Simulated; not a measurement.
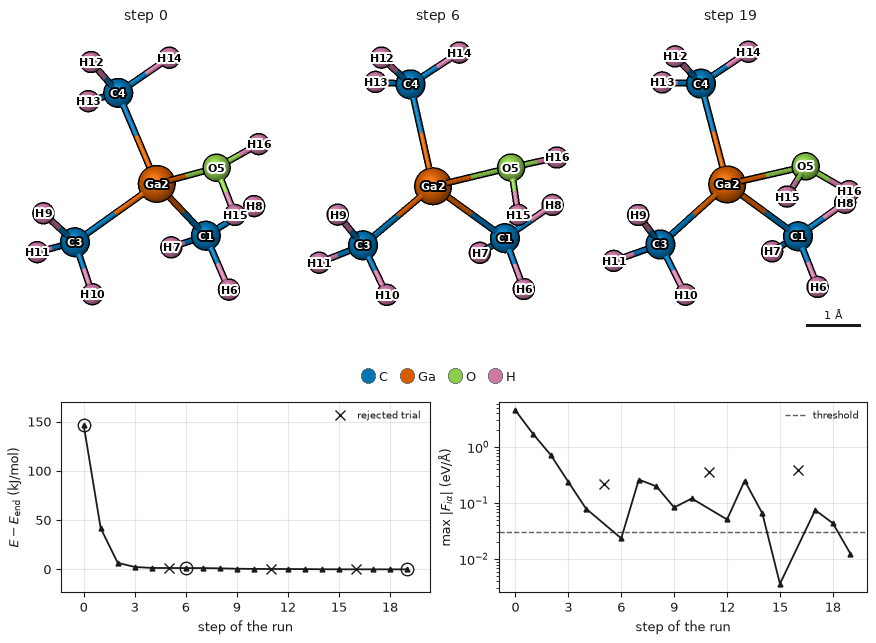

Frames of a relaxation of C₃H₁₁GaO (coarse preliminary run), marked on the history of the run. The picture is a ball-and-stick view, seen at a tilt.

The start comes from a force field.

Method: RKS PBE-D4/def2-SVP.

The input:
```yaml
crystal:
  periodic: [false, false, false]
  atoms:
    - {symbol: C, position_ang: [-0.518800, 0.704000, -1.612000]}
    - {symbol: Ga, position_ang: [-0.103800, 0.027500, 0.179000]}
    - {symbol: C, position_ang: [1.731100, 0.574300, 0.632400]}
    - {symbol: C, position_ang: [-0.148600, -1.951300, 0.147400]}
    - {symbol: O, position_ang: [-1.259000, 0.689500, 1.409300]}
    - {symbol: H, position_ang: [-0.497200, 1.871700, -1.610000]}
    - {symbol: H, position_ang: [0.166000, 0.344500, -2.372400]}
    - {symbol: H, position_ang: [-1.563500, 0.463000, -1.890800]}
    - {symbol: H, position_ang: [2.031000, 0.183900, 1.686600]}
    - {symbol: H, position_ang: [1.833500, 1.681200, 0.689300]}
    - {symbol: H, position_ang: [2.454800, 0.172000, -0.093000]}
    - {symbol: H, position_ang: [0.064000, -2.354300, 1.167200]}
    - {symbol: H, position_ang: [0.429700, -2.336200, -0.625000]}
    - {symbol: H, position_ang: [-1.284900, -2.251700, -0.087200]}
    - {symbol: H, position_ang: [-1.205000, 1.664000, 1.323600]}
    - {symbol: H, position_ang: [-2.152100, 0.495200, 1.100000]}
basis:
  gaussian: {orbitals: def2-SVP}
hamiltonian: {xc: pbe, dispersion: d4}
relax: {f_tol: 0.03, max_steps: 200}
```

Run as
```bash
dft run in.yaml --threads 4 --pin off --events-out ev --progress --plain --max-ram 11315MiB
```

Describe the path.

H16 moves most after the best rigid fit: 0.89 Å. By element the largest moves are H 0.89 Å, Ga 0.45 Å, C 0.19 Å, O 0.13 Å. Some distances before and after: Ga2–O5 1.813 → 2.258 Å, C4–H14 1.199 → 1.109 Å, C4–H13 1.039 → 1.111 Å, C1–H6 1.168 → 1.111 Å. Bond angles that change, for instance: C1–Ga2–O5 111.1° → 94.4°, C3–Ga2–O5 109.7° → 94.4°, C3–Ga2–C4 107.6° → 119.6°. Among other motions, groups turn about Ga2–O5 by about 55°. The energy falls by 146.8 kJ/mol in 16 accepted moves (19 points after the start). Largest force component: 4.5 eV/Å at the start, 0.012 eV/Å at the end. The line search rejected the trial steps at points 5, 11, 16 of the run, counted from 0. The forces were under the threshold at step 6 (counted from 0), but the run went on from there. Cost: 39 s on 4 threads of Arm Neoverse V1, on a shared host. From step 0 to 6: Ga2 moves most (0.44 Å), energy −145.5 kJ/mol. From step 6 to 19: H16 moves most (0.64 Å), energy −1.30 kJ/mol.

```json
{"step": "0", "E − E(0), kJ/mol": "0.00", "largest force component, eV/Å": "4.5282", "note": ""}
{"step": "1", "E − E(0), kJ/mol": "-105.04", "largest force component, eV/Å": "1.7244", "note": ""}
{"step": "2", "E − E(0), kJ/mol": "-140.18", "largest force component, eV/Å": "0.7271", "note": ""}
{"step": "3", "E − E(0), kJ/mol": "-144.38", "largest force component, eV/Å": "0.2399", "note": ""}
{"step": "4", "E − E(0), kJ/mol": "-145.39", "largest force component, eV/Å": "0.0801", "note": ""}
{"step": "5", "E − E(0), kJ/mol": "-145.31", "largest force component, eV/Å": "0.2241", "note": "rejected"}
{"step": "6", "E − E(0), kJ/mol": "-145.52", "largest force component, eV/Å": "0.0235", "note": ""}
{"step": "7", "E − E(0), kJ/mol": "-145.54", "largest force component, eV/Å": "0.2642", "note": ""}
{"step": "8", "E − E(0), kJ/mol": "-145.78", "largest force component, eV/Å": "0.1989", "note": ""}
{"step": "9", "E − E(0), kJ/mol": "-146.19", "largest force component, eV/Å": "0.0838", "note": ""}
{"step": "10", "E − E(0), kJ/mol": "-146.37", "largest force component, eV/Å": "0.1212", "note": ""}
{"step": "11", "E − E(0), kJ/mol": "-146.25", "largest force component, eV/Å": "0.3593", "note": "rejected"}
{"step": "12", "E − E(0), kJ/mol": "-146.49", "largest force component, eV/Å": "0.0511", "note": ""}
{"step": "13", "E − E(0), kJ/mol": "-146.55", "largest force component, eV/Å": "0.2523", "note": ""}
{"step": "14", "E − E(0), kJ/mol": "-146.70", "largest force component, eV/Å": "0.0659", "note": ""}
{"step": "15", "E − E(0), kJ/mol": "-146.77", "largest force component, eV/Å": "0.0036", "note": ""}
{"step": "16", "E − E(0), kJ/mol": "-146.54", "largest force component, eV/Å": "0.3832", "note": "rejected"}
{"step": "17", "E − E(0), kJ/mol": "-146.80", "largest force component, eV/Å": "0.0753", "note": ""}
{"step": "18", "E − E(0), kJ/mol": "-146.81", "largest force component, eV/Å": "0.0438", "note": ""}
{"step": "19", "E − E(0), kJ/mol": "-146.82", "largest force component, eV/Å": "0.0125", "note": ""}
```
